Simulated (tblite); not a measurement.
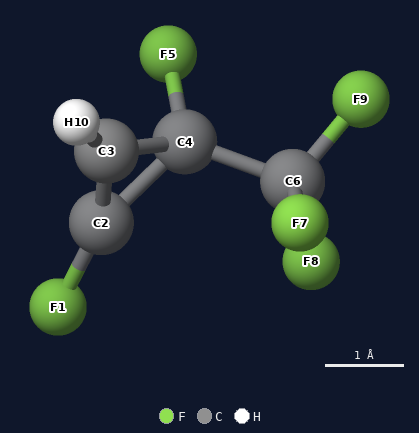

Fig. 1: The starting structure (ball-and-stick view, seen at a tilt; atoms are numbered from 1 in the order of the input). Bond lengths as drawn: C–C 1.33 to 1.49 Å, C–F 1.37 to 1.39 Å and C–H 1.08 Å.

## Geometry relaxation, with input and output: C$_{4}$HF$_{5}$

System: C$_{4}$HF$_{5}$.
Method: GFN2-xTB geometry optimisation, gas phase (tblite 0.8.0).

It belongs to a series of runs on one base structure; here: constitutional isomer.

Input file:
```
{"job": {"kind": "relax", "xc": "GFN2-xTB", "basis": "xTB"}, "charge": 0, "multiplicity": 1}
F      1.966300     0.169400    -1.647300
C      1.244100     0.275700    -0.492300
C      0.921500     0.857100     0.664800
C      0.199500    -0.393200     0.339200
F      0.555900    -1.443800     1.183200
C     -1.182300    -0.317000    -0.219300
F     -1.556100     1.003900    -0.345100
F     -1.168600    -0.855800    -1.488000
F     -2.032200    -0.980400     0.640100
H      1.060800     1.688800     1.342200
```

The first line tells a small driver script what to run in tblite; the rest is the geometry in Å.

Hardware: 1 CPU thread, shared host.

Launched with:
```bash
OMP_NUM_THREADS=1 python <driver script> task.json out
```

What the program printed:
```
step      E/eV     max force
  0    -887.47110    2.524
  1    -887.75572    1.318
  2    -887.89611    1.213
  3    -887.91760    1.669
  4    -887.94671    0.514
  5    -887.96078    0.414
  6    -887.97172    0.370
  7    -887.97657    0.227
  8    -887.98153    0.207
  9    -887.98560    0.215
 10    -887.99004    0.240
 11    -887.99400    0.158
 12    -887.99734    0.157
 13    -887.99996    0.194
 14    -888.00195    0.156
 15    -888.00327    0.111
 16    -888.00423    0.114
 17    -888.00524    0.128
 18    -888.00649    0.123
 19    -888.00774    0.094
 20    -888.00857    0.066
 21    -888.00895    0.054
 22    -888.00917    0.040
 23    -888.00933    0.035
 24    -888.00944    0.033
 25    -888.00951    0.026
 26    -888.00957    0.028
 27    -888.00964    0.032
 28    -888.00974    0.034
 29    -888.00987    0.036
 30    -888.01003    0.048
 31    -888.01024    0.056
 32    -888.01048    0.051
 33    -888.01072    0.047
 34    -888.01091    0.037
 35    -888.01107    0.038
 36    -888.01121    0.040
 37    -888.01135    0.050
 38    -888.01151    0.050
 39    -888.01168    0.036
 40    -888.01188    0.039
 41    -888.01217    0.057
 42    -888.01266    0.093
 43    -888.01345    0.135
 44    -888.01452    0.142
 45    -888.01590    0.121
 46    -888.01739    0.142
 47    -888.01411    0.419
 48    -888.01935    0.124
 49    -888.02022    0.091
 50    -888.02058    0.316
 51    -888.02243    0.042
 52    -888.02298    0.053
 53    -888.02314    0.192
 54    -888.02380    0.057
 55    -888.02407    0.048
 56    -888.02470    0.061
 57    -888.02487    0.041
 58    -888.02508    0.039
 59    -888.02533    0.031
 60    -888.02546    0.015
 61    -888.02550    0.014
 62    -888.02552    0.014
 63    -888.02554    0.027
 64    -888.02556    0.023
 65    -888.02560    0.013
 66    -888.02562    0.008
```

Trajectory as extended XYZ (Å, eV, eV/Å), 11 of the 67 frames kept, from step=0 to step=66:
```
10
Properties=species:S:1:pos:R:3:forces:R:3 step=0 energy=-887.47110
F     1.9663    0.1694   -1.6473   -1.2510   0.2220   2.1810
C     1.2441    0.2757   -0.4923    0.8800   0.2630   0.1570
C     0.9215    0.8571    0.6648    1.1190   0.8190  -1.6740
C     0.1995   -0.3932    0.3392    1.3590   0.0520   0.3800
F     0.5559   -1.4438    1.1832   -0.7260   0.0630  -0.8930
C    -1.1823   -0.3170   -0.2193   -0.7920  -0.5960   0.2660
F    -1.5561    1.0039   -0.3451    0.0300  -1.6930   0.1320
F    -1.1686   -0.8558   -1.4880   -0.7970   0.5000   1.4870
F    -2.0322   -0.9804    0.6401    0.3320   0.9140  -1.6890
H     1.0608    1.6888    1.3422   -0.1530  -0.5450  -0.3460
10
Properties=species:S:1:pos:R:3:forces:R:3 step=7 energy=-887.97657
F     1.9578    0.1738   -1.5896    0.0870   0.0010   0.1700
C     1.3150    0.2712   -0.4630   -0.1000   0.1050   0.1750
C     0.9749    0.9282    0.6152    0.0870  -0.1090   0.0120
C     0.2497   -0.3607    0.3475   -0.0220   0.0260  -0.1770
F     0.5079   -1.4718    1.1094    0.0010   0.0260  -0.1090
C    -1.1740   -0.3394   -0.1938   -0.0690   0.0190  -0.0320
F    -1.5755    0.9366   -0.3206   -0.0630   0.0250   0.0030
F    -1.2450   -0.8744   -1.4209   -0.0050  -0.0430  -0.0060
F    -2.0694   -0.9651    0.5573    0.0190  -0.0450   0.1220
H     1.0676    1.7063    1.3360    0.0650  -0.0040  -0.1590
10
Properties=species:S:1:pos:R:3:forces:R:3 step=13 energy=-887.99996
F     2.0266    0.1741   -1.5353    0.0870  -0.0070  -0.0250
C     1.3180    0.2842   -0.4531    0.0330   0.0640   0.0330
C     0.9862    0.9171    0.6387   -0.0030   0.0470  -0.1880
C     0.2354   -0.3479    0.3205    0.0570  -0.0010   0.0390
F     0.4954   -1.4815    1.0448   -0.0160  -0.0930   0.0510
C    -1.1940   -0.3383   -0.1961   -0.0950   0.0080  -0.0230
F    -1.6204    0.9282   -0.3210   -0.0380   0.0200  -0.0400
F    -1.2812   -0.8942   -1.4126   -0.0380   0.0130  -0.0020
F    -2.0581   -0.9728    0.5880    0.0390  -0.0060   0.0580
H     1.1010    1.7359    1.3037   -0.0260  -0.0450   0.0970
10
Properties=species:S:1:pos:R:3:forces:R:3 step=20 energy=-888.00857
F     2.0876    0.1712   -1.5132    0.0150  -0.0010  -0.0160
C     1.3366    0.2894   -0.4600   -0.0090   0.0140  -0.0310
C     0.9779    0.9296    0.6175    0.0230  -0.0400   0.0350
C     0.2362   -0.3396    0.2933   -0.0120   0.0210   0.0510
F     0.4837   -1.4757    1.0259    0.0170   0.0140   0.0070
C    -1.2059   -0.3346   -0.1984    0.0220  -0.0110  -0.0290
F    -1.6506    0.9253   -0.3292    0.0090  -0.0290   0.0110
F    -1.3181   -0.9040   -1.4054   -0.0630  -0.0190  -0.0070
F    -2.0347   -0.9713    0.6240    0.0260   0.0470  -0.0300
H     1.0963    1.7142    1.3229   -0.0270   0.0050   0.0090
10
Properties=species:S:1:pos:R:3:forces:R:3 step=26 energy=-888.00957
F     2.0949    0.1714   -1.5117    0.0000   0.0090  -0.0030
C     1.3381    0.2924   -0.4626    0.0090  -0.0090   0.0020
C     0.9822    0.9268    0.6195   -0.0260  -0.0060   0.0070
C     0.2374   -0.3387    0.2900   -0.0070  -0.0030   0.0010
F     0.4861   -1.4727    1.0260    0.0050  -0.0010  -0.0180
C    -1.2055   -0.3352   -0.2021    0.0080  -0.0020   0.0100
F    -1.6501    0.9247   -0.3314    0.0180  -0.0060  -0.0130
F    -1.3326   -0.9091   -1.4055   -0.0010   0.0030   0.0150
F    -2.0304   -0.9661    0.6277   -0.0010   0.0130   0.0050
H     1.0888    1.7109    1.3277   -0.0050   0.0020  -0.0040
10
Properties=species:S:1:pos:R:3:forces:R:3 step=33 energy=-888.01072
F     2.1014    0.1892   -1.5081   -0.0020   0.0060   0.0100
C     1.3425    0.2949   -0.4585   -0.0260   0.0070  -0.0330
C     0.9719    0.9208    0.6235    0.0310   0.0120   0.0110
C     0.2415   -0.3489    0.2836    0.0140  -0.0210  -0.0400
F     0.4980   -1.4880    1.0075   -0.0210  -0.0050   0.0040
C    -1.2025   -0.3369   -0.2029    0.0010   0.0050   0.0110
F    -1.6224    0.9295   -0.3517   -0.0110   0.0070  -0.0070
F    -1.3561   -0.9281   -1.3937    0.0300  -0.0220   0.0170
F    -2.0302   -0.9354    0.6480   -0.0180   0.0070   0.0040
H     1.0647    1.7076    1.3298    0.0020   0.0030   0.0230
10
Properties=species:S:1:pos:R:3:forces:R:3 step=40 energy=-888.01188
F     2.1082    0.2116   -1.5077   -0.0330   0.0110   0.0120
C     1.3396    0.3053   -0.4637   -0.0030  -0.0240   0.0310
C     0.9716    0.9123    0.6304    0.0110   0.0230  -0.0090
C     0.2459   -0.3557    0.2755   -0.0060   0.0020  -0.0030
F     0.5009   -1.5034    0.9857    0.0200   0.0000   0.0020
C    -1.2004   -0.3368   -0.1997   -0.0120   0.0040  -0.0280
F    -1.6011    0.9316   -0.3813   -0.0210   0.0080  -0.0130
F    -1.3655   -0.9592   -1.3721   -0.0040  -0.0300  -0.0190
F    -2.0362   -0.8983    0.6691    0.0150   0.0130   0.0070
H     1.0459    1.6971    1.3414    0.0330  -0.0070   0.0200
10
Properties=species:S:1:pos:R:3:forces:R:3 step=46 energy=-888.01739
F     2.0813    0.2951   -1.5167    0.0330  -0.0220  -0.0480
C     1.3348    0.3305   -0.4553    0.0070   0.1420   0.0050
C     0.9830    0.8973    0.6652   -0.1050  -0.0460   0.0160
C     0.2445   -0.3515    0.2622    0.0200   0.0050   0.0090
F     0.5178   -1.5309    0.9141   -0.0520  -0.0120   0.0250
C    -1.2037   -0.3339   -0.2087    0.0380  -0.0360   0.0080
F    -1.5775    0.9146   -0.5302    0.0580  -0.0380   0.0010
F    -1.3868   -1.0872   -1.2983   -0.0470   0.0070   0.0040
F    -2.0466   -0.7696    0.7257   -0.0090   0.0010  -0.0110
H     1.0621    1.6403    1.4195    0.0580  -0.0020  -0.0100
10
Properties=species:S:1:pos:R:3:forces:R:3 step=53 energy=-888.02314
F     2.0573    0.3988   -1.5210    0.0030   0.0350   0.0390
C     1.3238    0.3844   -0.4484   -0.0200  -0.0580  -0.0060
C     0.9685    0.8751    0.7067    0.0220  -0.0120  -0.0250
C     0.2520   -0.3616    0.2390   -0.0170  -0.0250  -0.0070
F     0.5338   -1.5707    0.8326    0.0290   0.0370  -0.0120
C    -1.1982   -0.3420   -0.2184   -0.0970   0.0130  -0.0240
F    -1.5079    0.8747   -0.7016    0.0080  -0.1420   0.0500
F    -1.4431   -1.2258   -1.1941    0.0080   0.1210   0.1490
F    -2.0490   -0.5999    0.7810    0.0720   0.0340  -0.1560
H     1.0718    1.5718    1.5017   -0.0080  -0.0020  -0.0060
10
Properties=species:S:1:pos:R:3:forces:R:3 step=59 energy=-888.02533
F     2.0559    0.4475   -1.5149    0.0000  -0.0080  -0.0140
C     1.3178    0.3950   -0.4474    0.0150   0.0170   0.0210
C     0.9660    0.8631    0.7179    0.0030  -0.0110   0.0010
C     0.2531   -0.3686    0.2304    0.0110   0.0010  -0.0080
F     0.5487   -1.5839    0.8006    0.0050  -0.0120   0.0050
C    -1.1990   -0.3434   -0.2201   -0.0020  -0.0050   0.0000
F    -1.4824    0.8509   -0.7622   -0.0260  -0.0050   0.0030
F    -1.4702   -1.2689   -1.1422    0.0120   0.0060  -0.0070
F    -2.0517   -0.5313    0.7892   -0.0040   0.0220   0.0070
H     1.0707    1.5443    1.5261   -0.0140  -0.0060  -0.0080
10
Properties=species:S:1:pos:R:3:forces:R:3 step=66 energy=-888.02562
F     2.0584    0.4571   -1.5135   -0.0010  -0.0020   0.0000
C     1.3206    0.3989   -0.4459   -0.0020   0.0060   0.0050
C     0.9660    0.8584    0.7219    0.0010   0.0030   0.0000
C     0.2552   -0.3702    0.2251    0.0010   0.0010  -0.0020
F     0.5517   -1.5892    0.7880   -0.0020  -0.0030   0.0020
C    -1.1987   -0.3427   -0.2207   -0.0040  -0.0020  -0.0030
F    -1.4818    0.8445   -0.7784    0.0010  -0.0020   0.0010
F    -1.4775   -1.2800   -1.1283    0.0010   0.0030   0.0060
F    -2.0479   -0.5090    0.7960    0.0050   0.0010  -0.0050
H     1.0629    1.5367    1.5333    0.0000  -0.0050  -0.0040
```

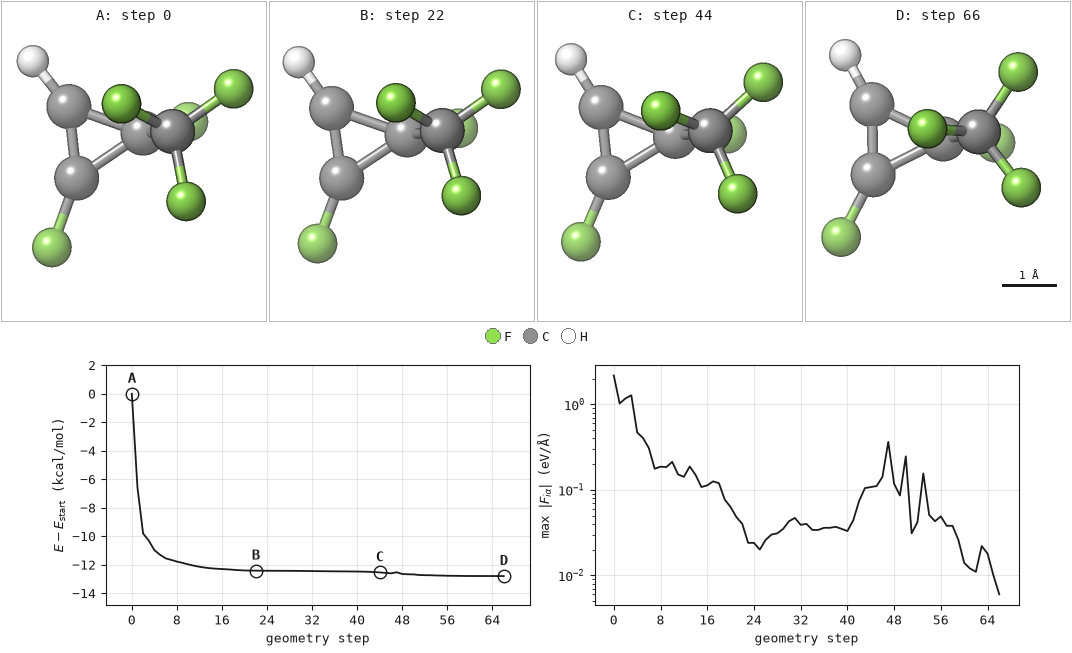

Fig. 2: Frames of the relaxation (ball-and-stick view, seen at a tilt) above the curves, on which the letters mark them (steps are counted from 0).

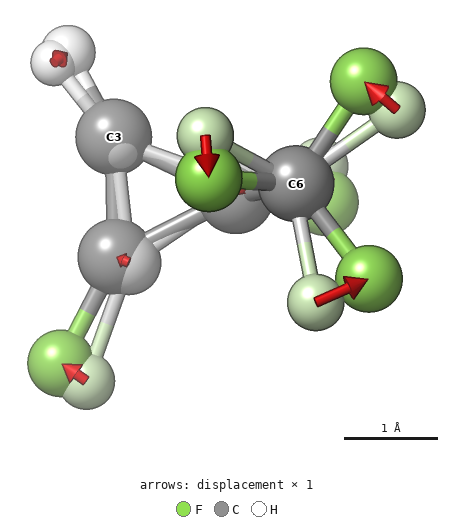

Fig. 3: Start (faint) and end (solid) with the displacements as red arrows, at true length (ball-and-stick view, seen at a tilt). The two geometries are laid on each other by the best rigid fit. Over 66 geometry steps the energy falls by 12.8 kcal/mol. The largest force component goes from 2.2 to 0.006 eV/Å. F8 moves most after the best rigid fit: 0.64 Å. Largest moves by element: F 0.64 Å, H 0.24 Å, C 0.16 Å. Among the contacts that change: F1–C2 1.366 → 1.299 Å, C6–F8 1.378 → 1.334 Å, C6–F7 1.379 → 1.342 Å, C2–C3 1.335 → 1.304 Å. Among the angles that change: F5–C4–C6 120.1° → 110.0°, C2–C4–C6 114.6° → 123.2°, C3–C4–F5 112.3° → 119.2°. (Atoms are counted from 1 in the order of the input.)

Results in brief:

| quantity | value |
| --- | --- |
| outcome | converged |
| total energy | −888.0256 eV |
| peak memory | 0.18 GiB |

The GFN2-xTB geometry optimisation behind this (10 atoms in its input) needed 0.32 s on one thread of Arm Neoverse V1. The machine was shared, so the time is rough.
